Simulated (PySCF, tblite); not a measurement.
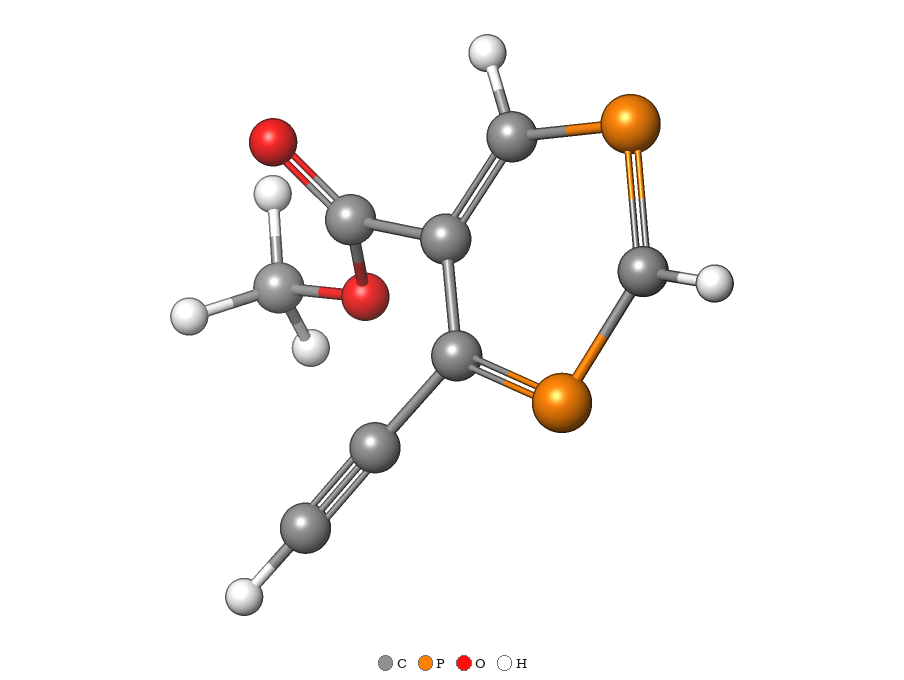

Multiple sticks mark multiple bonds (one Kekulé form).

The geometry was computed by an optimisation with GFN2-xTB. A GFN2-xTB frequency run at this geometry shows a minimum.

Description:

It has 18 atoms: 8 carbon, 6 hydrogen, 2 oxygen and 2 phosphorus (C₈H₆O₂P₂). Its SMILES string is `C#Cc1pcpcc1C(=O)OC`. Independent rings (smallest set): 1 of 6 members, 1 of them aromatic. Among its groups: ester, alkyne. This geometry has C1 symmetry. Coordination: 2 C linear; 5 C trigonal planar; 2 P bent; 1 O bent; 1 C tetrahedral.

The parts below concern this one geometry. Atoms keep their numbers from picture to picture.

Geometry

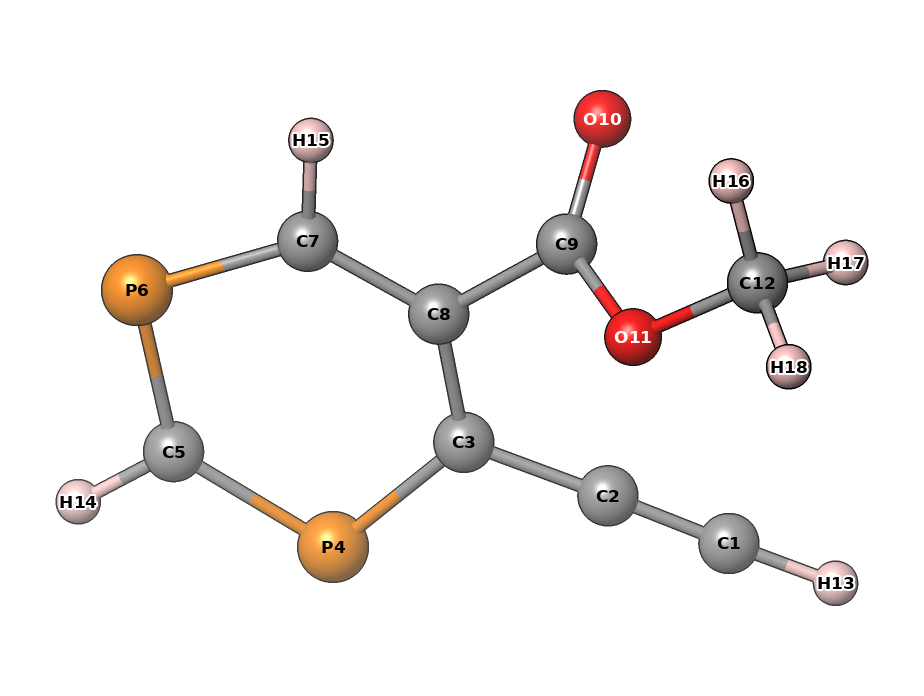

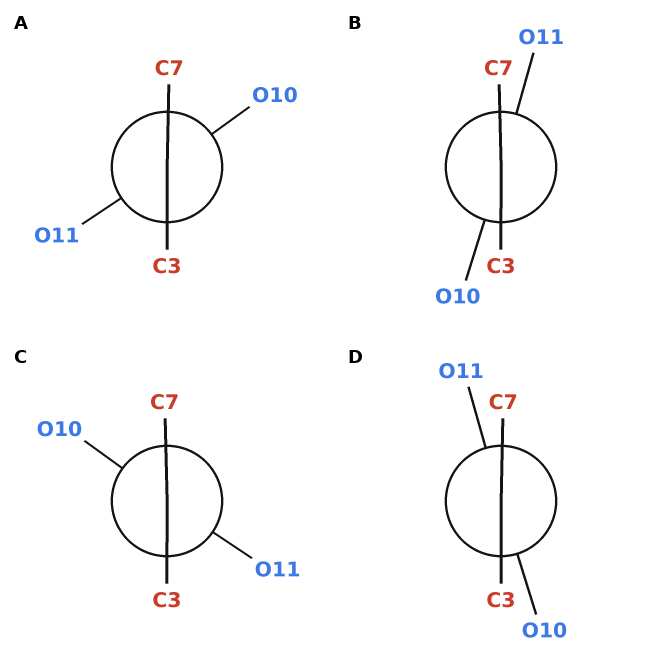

Distant atoms are faded towards the background colour. Bonds that would overlap in a projection are set slightly apart. A GFN2-xTB frequency run at this geometry shows a minimum.

**Which Newman projection shows the view along C8–C9, with C8 in front?**

C. The torsion angle C3–C8–C9–O11 is −56°, synclinal (gauche).

Charges

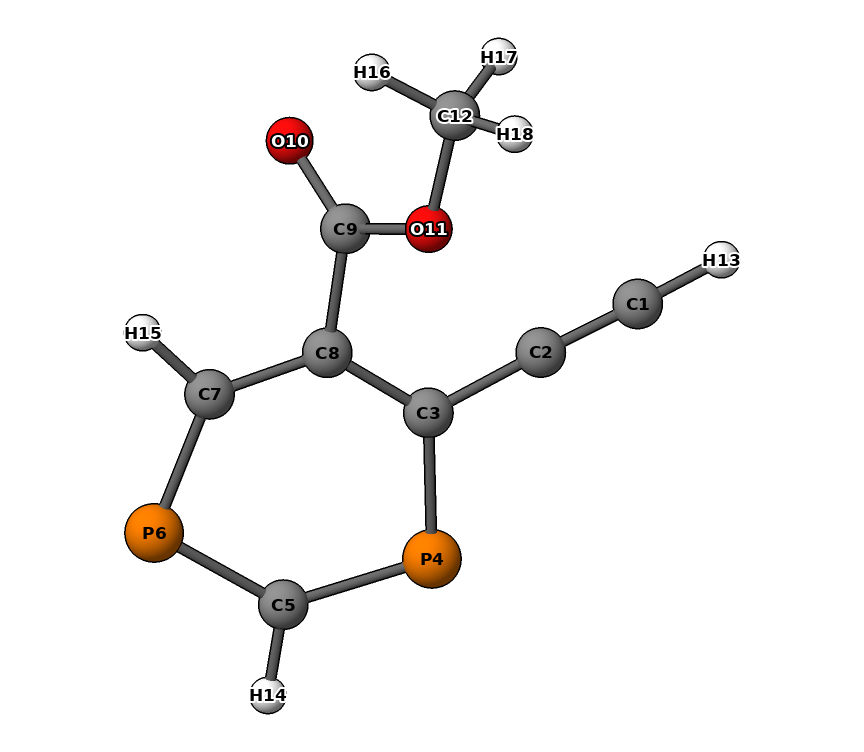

The questions are on Hirshfeld charges. A GFN2-xTB frequency run at this geometry shows a minimum. Method: PBE0/pcSseg-1, gas phase (PySCF 2.14.0).

**Which atom carries the highest charge (most positive or least negative)?**

C9 (0.21 e).

**And the lowest?**

O10 (−0.25 e).

List the Hirshfeld charges.

```csv
atom,value (e)
C1,−0.09
C2,−0.06
C3,−0.05
P4,0.14
C5,−0.17
P6,0.13
C7,−0.10
C8,0.00
C9,0.21
O10,−0.25
O11,−0.09
C12,−0.03
H13,0.10
H14,0.04
H15,0.05
H16,0.05
H17,0.05
H18,0.06
```

NMR shielding

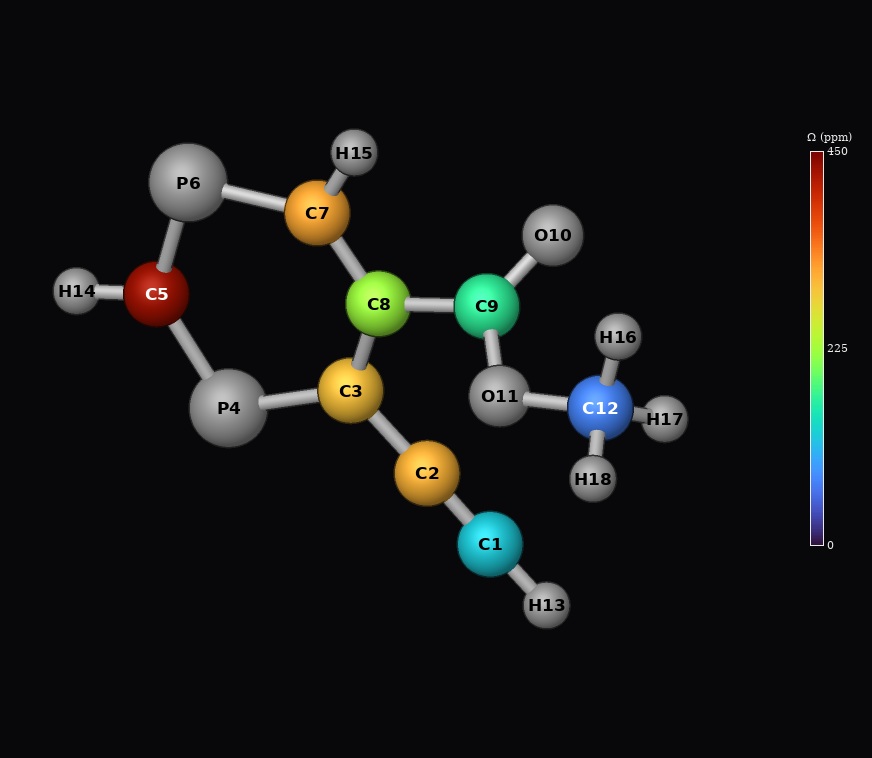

The C atoms are coloured by the span of their shielding tensor. A GFN2-xTB frequency run at this geometry shows a minimum. Method: GIAO PBE0/pcSseg-1 NMR shielding, non-relativistic, gas phase (PySCF 2.14.0). Principal shieldings σ11 ≤ σ22 ≤ σ33, span Ω = σ33 − σ11, skew κ = 3(σiso − σ22)/Ω.

**Which C atom has the most anisotropic shielding?**

C5, with a span of 428 ppm.

Give the shielding tensors of the C atoms.

| atom | σ11 | σ22 | σ33 | σiso | Ω | κ |
| --- | --- | --- | --- | --- | --- | --- |
| C1 | 33.8 | 47.4 | 159.8 | 80.3 | 126.0 | 0.78 |
| C2 | −7.8 | 2.0 | 297.1 | 97.1 | 304.9 | 0.94 |
| C3 | −116.1 | 34.7 | 178.4 | 32.3 | 294.5 | −0.02 |
| C5 | −237.0 | 14.4 | 190.7 | −10.6 | 427.7 | −0.18 |
| C7 | −131.3 | 24.5 | 181.2 | 24.8 | 312.5 | 0.00 |
| C8 | −60.1 | 15.6 | 162.0 | 39.2 | 222.1 | 0.32 |
| C9 | −93.4 | 42.3 | 75.2 | 8.0 | 168.6 | −0.61 |
| C12 | 103.3 | 117.6 | 178.4 | 133.1 | 75.1 | 0.62 |

Shieldings and span in ppm.

Electronic properties

A GFN2-xTB frequency run at this geometry shows a minimum. Properties computed with PBE0/pcSseg-1, gas phase (PySCF 2.14.0).

Computed properties:

- dipole moment: 2.07 D
- HOMO energy (Kohn–Sham orbital): −7.13 eV
- LUMO energy (Kohn–Sham orbital): −2.68 eV
- HOMO–LUMO gap: 4.45 eV

Ring current

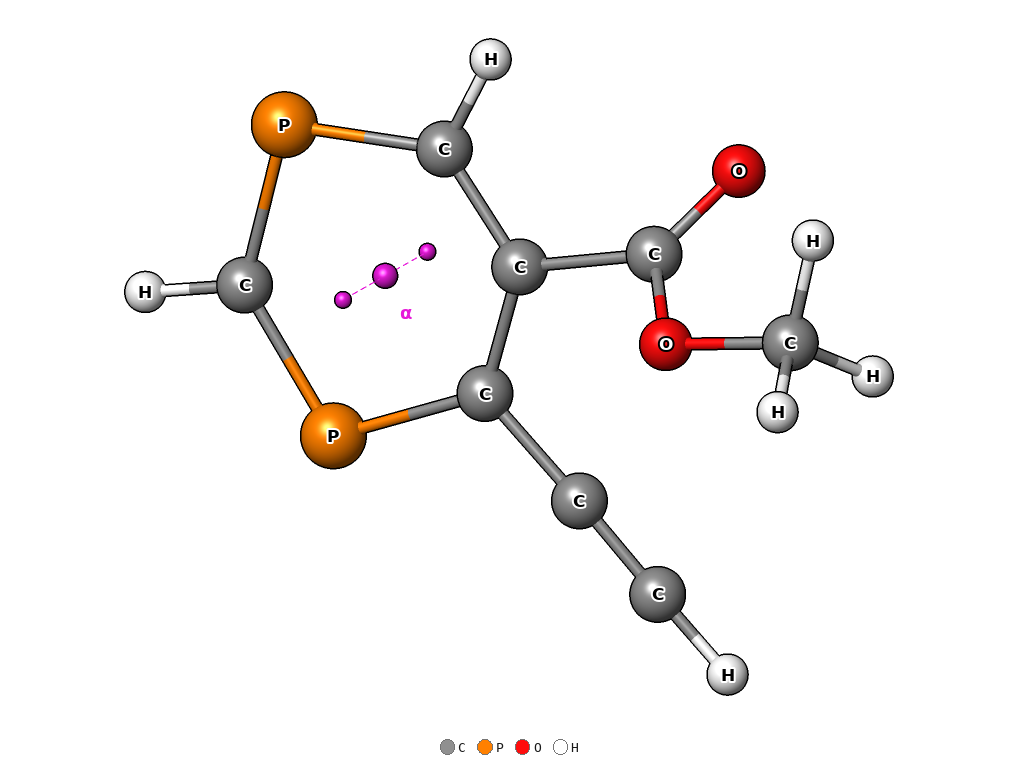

The small points mark where nucleus-independent chemical shifts (NICS) were computed: at the centre of each lettered ring and 1 Å above and below it. A GFN2-xTB frequency run at this geometry shows a minimum. Method: GIAO PBE0/pcSseg-1 NMR shielding, non-relativistic, gas phase (PySCF 2.14.0).

Give NICS(0), NICS(1) and the out-of-plane component NICS(1)zz for each ring (means of the two sides).

```csv
ring,members,NICS(0),NICS(1),NICS(1)zz
α,C4P2,−6.7,−9.7,−22.9
```

Values in ppm.

**What do the values say about the ring currents?**

Ring α: diatropic, as in an aromatic ring. NICS is one index among several.

The geometry is semi-empirical. Around P such bond lengths and angles can be off by a tenth of an ångström or more and by several degrees, and values that hang on the shape move with them.

Time and hardware: one of the runs behind this, the PBE0/pcSseg-1 NMR shielding run (18 atoms in its input), took 2.9 min on one thread (processor not recorded).
